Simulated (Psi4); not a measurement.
# B3LYP/6-31G(d) (Cartesian functions) run of H3NO (hydroxylamine)

What is the vertical singlet–triplet gap of H3NO (hydroxylamine) at B3LYP/6-31G* (Cartesian functions)? Input form: a Python script.

The calculation is run with Psi4 1.11.

## (1) The system as given

H3NO: 5 atoms, total charge 0, spin state singlet. SMILES: `NO`. Geometry: relaxed at PBE0-D4/def2-TZVP. This is one conformer, not always the lowest.

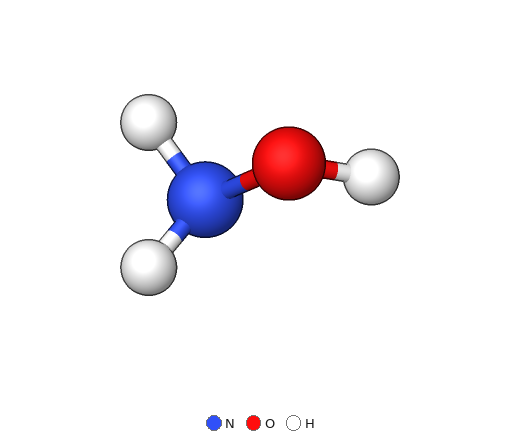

The structure, seen from a chosen angle (nitrogen blue, oxygen red, hydrogen white).

## (2) Energy and forces at B3LYP/6-31G(d) (Cartesian functions)

h3no.xyz

```xyz
5
H3NO
N     -0.165120    -0.361290    -0.321170
O      0.364460     0.666040     0.508060
H     -0.162690    -1.190020     0.266770
H     -1.141650    -0.109840    -0.446210
H      1.105010     0.995100    -0.007440
```

job.py

```python
import psi4

psi4.set_memory('2200 MB')
psi4.set_num_threads(1)
psi4.core.set_output_file('psi4.out', False)

with open('h3no.xyz') as f:
    atoms = ''.join(f.readlines()[2:])
mol = psi4.geometry('0 1\n' + atoms + 'symmetry c1')

options = {'puream': False, 'e_convergence': 1e-09, 'd_convergence': 1e-08, 'scf_type': 'pk', 'dft_radial_points': 99, 'dft_spherical_points': 590}
psi4.set_options(options)

energy_value, wavefunction = psi4.gradient('b3lyp/6-31G*', molecule=mol, return_wfn=True)
psi4.oeprop(wavefunction, 'QUADRUPOLE', 'WIBERG_LOWDIN_INDICES', 'MAYER_INDICES')
print('gradient / Eh bohr^-1')
print(energy_value.np.round(6))
print(f'energy = {wavefunction.energy():.10f} Eh')
for k, v in sorted(psi4.core.scalar_variables().items()):
    print(f'{k:45s} {v:18.10f}')
```

Started as:

```console
$ python job.py
```

psi4.out:

```text
[...]
  Running in c1 symmetry.
[...]
  Nuclear repulsion =   39.593666393662183
[...]
  Multiplicity = 1
[...]
  Nalpha       = 9
  Nbeta        = 9
[...]
    Number of basis functions: 36
[...]
   @RKS iter   1:  -131.56192855121850   -2.45621e-01   1.62131e-02 ADIIS/DIIS
[...]
   @RKS iter  10:  -131.70443979895603   -3.41061e-13   2.10317e-09 DIIS
[...]
    Orbital Energies [Eh]
    ---------------------
    Doubly Occupied:
       1A    -19.162183     2A    -14.362730     3A     -1.051787
       4A     -0.798296     5A     -0.498540     6A     -0.493408
       7A     -0.427950     8A     -0.280338     9A     -0.248345
[...]
  @RKS Final Energy:  -131.70443979895603
   => Energetics <=
    Nuclear Repulsion Energy =             39.5936663936621827
    One-Electron Energy =                -258.3016268382283442
    Two-Electron Energy =                 100.4362902598940934
    DFT Exchange-Correlation Energy =     -13.4327696142839645
    Empirical Dispersion Energy =           0.0000000000000000
    VV10 Nonlocal Energy =                  0.0000000000000000
    Total Energy =                       -131.7044397989560309
[...]
  -Total Gradient:
     Atom            X                  Y                   Z
    ------   -----------------  -----------------  -----------------
       1       -0.001825647968     0.006172758037     0.011844811813
       2        0.003199462381    -0.005742360078    -0.013077563534
       3        0.000804827854     0.003186340508    -0.003410802575
       4        0.004570289093    -0.000997883361    -0.000655879273
       5       -0.006749656485    -0.002619027647     0.005299964401
[...]
 Multipole Moments:
 ------------------------------------------------------------------------------------
     Multipole            Electronic (a.u.)      Nuclear  (a.u.)        Total (a.u.)
 ------------------------------------------------------------------------------------
 L = 1.  Multiply by 2.5417464519 to convert [e a0] to [Debye]
 Dipole X            :          0.3523424           -0.4672831           -0.1149407
 Dipole Y            :          0.5662632           -0.7320415           -0.1657783
 Dipole Z            :          0.3735436           -0.4650567           -0.0915131
 Magnitude           :                                                    0.2215141
 L = 2.  Multiply by 1.3450342976 to convert [e a0^2] to [Debye ang]
 Quadrupole XX       :        -19.9752212           13.1146979           -6.8605233
 Quadrupole XY       :        -11.2372034           12.7387380            1.5015346
[...]
```

Standard output:

```text
gradient / Eh bohr^-1
[[-0.001826  0.006173  0.011845]
 [ 0.003199 -0.005742 -0.013078]
 [ 0.000805  0.003186 -0.003411]
 [ 0.00457  -0.000998 -0.000656]
 [-0.00675  -0.002619  0.0053  ]]
energy = -131.7044397990 Eh
CURRENT ENERGY                                   -131.7044397990
CURRENT REFERENCE ENERGY                         -131.7044397990
DD SOLVATION ENERGY                                 0.0000000000
DFT FUNCTIONAL TOTAL ENERGY                      -131.7044397990
DFT TOTAL ENERGY                                 -131.7044397990
DFT VV10 ENERGY                                     0.0000000000
DFT XC ENERGY                                     -13.4327696143
GRID ELECTRONS ALPHA                                9.0000000128
GRID ELECTRONS BETA                                 9.0000000128
GRID ELECTRONS TOTAL                               18.0000000255
NUCLEAR REPULSION ENERGY                           39.5936663937
ONE-ELECTRON ENERGY                              -258.3016268382
PCM POLARIZATION ENERGY                             0.0000000000
PE ENERGY                                           0.0000000000
SCF ITERATION ENERGY                             -131.7044397990
SCF ITERATIONS                                     10.0000000000
SCF TOTAL ENERGY                                 -131.7044397990
TWO-ELECTRON ENERGY                               100.4362902599
XC GRID RADIAL POINTS                              99.0000000000
XC GRID SPHERICAL POINTS                          590.0000000000
XC GRID TOTAL POINTS                           279039.0000000000
```

Wall time 4.5 s (1 thread of Intel Xeon 6975P-C (Granite Rapids), shared host); peak memory 0.51 GiB.

## (3) The triplet

h3no.xyz is that of step 2.

calc.py

```python
import psi4

psi4.set_memory(2200000000)
psi4.set_num_threads(1)
psi4.set_output_file('psi4.out', False)

with open('h3no.xyz') as f:
    atoms = ''.join(f.readlines()[2:])
molecule = psi4.geometry('0 3\n' + atoms + 'symmetry c1')

options = {'basis': '6-31G*', 'reference': 'uks', 'puream': False, 'e_convergence': 1e-09, 'd_convergence': 1e-08, 'scf_type': 'pk', 'dft_radial_points': 99, 'dft_spherical_points': 590, 'maxiter': 100}
psi4.set_options(options)

result, w = psi4.gradient('B3LYP', return_wfn=True)
psi4.oeprop(w, 'WIBERG_LOWDIN_INDICES', 'MULLIKEN_CHARGES', 'DIPOLE', title='B3LYP')
print('gradient / Eh bohr^-1')
print(result.np.round(6))
print(f'energy = {w.energy():.10f} Eh')
for k, v in sorted(psi4.core.scalar_variables().items()):
    print(f'{k:45s} {v:18.10f}')
```

Started as:

```console
$ python calc.py
```

psi4.out:

```text
[...]
  Running in c1 symmetry.
[...]
  Nuclear repulsion =   39.593666393662183
[...]
  Multiplicity = 3
[...]
  Nalpha       = 10
  Nbeta        = 8
[...]
    Number of basis functions: 36
[...]
   @UKS iter   1:  -131.26454647317070    5.17616e-02   1.82468e-02 DIIS/ADIIS
[...]
   @UKS iter  19:  -131.44893159707141   -7.70228e-12   6.10297e-09 DIIS
[...]
   @S^2 Observed:                2.004678022E+00
[...]
    Orbital Energies [Eh]
    ---------------------
    Alpha Occupied:
       1A    -19.136028     2A    -14.424996     3A     -1.069614
       4A     -0.849552     5A     -0.544173     6A     -0.518279
       7A     -0.482891     8A     -0.348074     9A     -0.283716
      10A     -0.007429
    Alpha Virtual:
      11A      0.059424    12A      0.122081    13A      0.131689
      14A      0.569904    15A      0.661099    16A      0.683983
      17A      0.801114    18A      0.819326    19A      0.843136
      20A      0.928302    21A      0.947307    22A      1.026841
      23A      1.202432    24A      1.303595    25A      1.446859
[...]
  @UKS Final Energy:  -131.44893159707141
   => Energetics <=
    Nuclear Repulsion Energy =             39.5936663936621827
    One-Electron Energy =                -257.7919228458150656
    Two-Electron Energy =                 100.1776251402470166
    DFT Exchange-Correlation Energy =     -13.4283002851655429
    Empirical Dispersion Energy =           0.0000000000000000
    VV10 Nonlocal Energy =                  0.0000000000000000
    Total Energy =                       -131.4489315970714074
  UHF NO Occupations:
  HONO-2 :    8  A 1.9991255
  HONO-1 :    9  A 1.0000000
[...]
  -Total Gradient:
     Atom            X                  Y                   Z
    ------   -----------------  -----------------  -----------------
       1        0.125552187377     0.149891936854     0.054828514153
       2       -0.078194342646    -0.142950680918    -0.107850403566
       3       -0.007497028475     0.026739564142     0.019961931257
       4        0.008918737172     0.008733892899     0.031420511174
       5       -0.048780321957    -0.042414890864     0.001640023649
[...]
 Multipole Moments:
 ------------------------------------------------------------------------------------
     Multipole            Electronic (a.u.)      Nuclear  (a.u.)        Total (a.u.)
 ------------------------------------------------------------------------------------
 L = 1.  Multiply by 2.5417464519 to convert [e a0] to [Debye]
 Dipole X            :          0.0004849           -0.4672831           -0.4667983
 Dipole Y            :          0.1455271           -0.7320415           -0.5865144
 Dipole Z            :          0.2205765           -0.4650567           -0.2444802
 Magnitude           :                                                    0.7884607
[...]
  Mulliken Charges: (a.u.)
   Center  Symbol    Alpha    Beta     Spin     Total
       1     N     4.30934  3.10635  1.20299 -0.41570
       2     O     4.44058  3.97214  0.46845 -0.41272
       3     H     0.34958  0.33082  0.01876  0.31961
       4     H     0.34926  0.33136  0.01790  0.31939
       5     H     0.55124  0.25934  0.29190  0.18942
   Total alpha = 10.00000, Total beta =  8.00000, Total charge = -0.00000
  Wiberg Bond Indices using Orthogonal Lowdin Orbitals:
  Total Bond Index:
[...]
```

The script printed:

```text
gradient / Eh bohr^-1
[[ 0.125552  0.149892  0.054829]
 [-0.078194 -0.142951 -0.10785 ]
 [-0.007497  0.02674   0.019962]
 [ 0.008919  0.008734  0.031421]
 [-0.04878  -0.042415  0.00164 ]]
energy = -131.4489315971 Eh
CURRENT ENERGY                                   -131.4489315971
CURRENT REFERENCE ENERGY                         -131.4489315971
DD SOLVATION ENERGY                                 0.0000000000
DFT FUNCTIONAL TOTAL ENERGY                      -131.4489315971
DFT TOTAL ENERGY                                 -131.4489315971
DFT VV10 ENERGY                                     0.0000000000
DFT XC ENERGY                                     -13.4283002852
GRID ELECTRONS ALPHA                               10.0000000193
GRID ELECTRONS BETA                                 8.0000000071
GRID ELECTRONS TOTAL                               18.0000000263
NUCLEAR REPULSION ENERGY                           39.5936663937
ONE-ELECTRON ENERGY                              -257.7919228458
PCM POLARIZATION ENERGY                             0.0000000000
PE ENERGY                                           0.0000000000
SCF ITERATION ENERGY                             -131.4489315971
SCF ITERATIONS                                     19.0000000000
SCF TOTAL ENERGY                                 -131.4489315971
TWO-ELECTRON ENERGY                               100.1776251402
XC GRID RADIAL POINTS                              99.0000000000
XC GRID SPHERICAL POINTS                          590.0000000000
XC GRID TOTAL POINTS                           279039.0000000000
```

Wall time 10 s (1 thread of Intel Xeon 6975P-C (Granite Rapids), shared host); peak memory 0.51 GiB.

## (4) Results

At B3LYP/6-31G* (Cartesian functions):

```
                                        quantity          value
                           singlet: total energy  -131.70444 Eh
                          singlet: dipole moment         0.56 D
                            singlet: HOMO energy       -6.76 eV
                            singlet: LUMO energy        2.35 eV
                          singlet: HOMO–LUMO gap        9.10 eV
               singlet: largest force on an atom     0.753 eV/Å
                           triplet: total energy  -131.44893 Eh
                          triplet: dipole moment         2.00 D
     triplet: HOMO energy (highest over α and β)       -0.20 eV
                                   triplet: ⟨S²⟩          2.005
               triplet: largest force on an atom    10.442 eV/Å
vertical energy of the triplet above the singlet       6.953 eV
```

What this shows: At this shape the triplet lies 6.95 eV (671 kJ/mol) above the singlet. The largest force (singlet) is 0.75 eV/Å: the shape isn't a stationary point for this species at this level. Mulliken charges (triplet) run from -0.42 on N1 to +0.32 on H3.
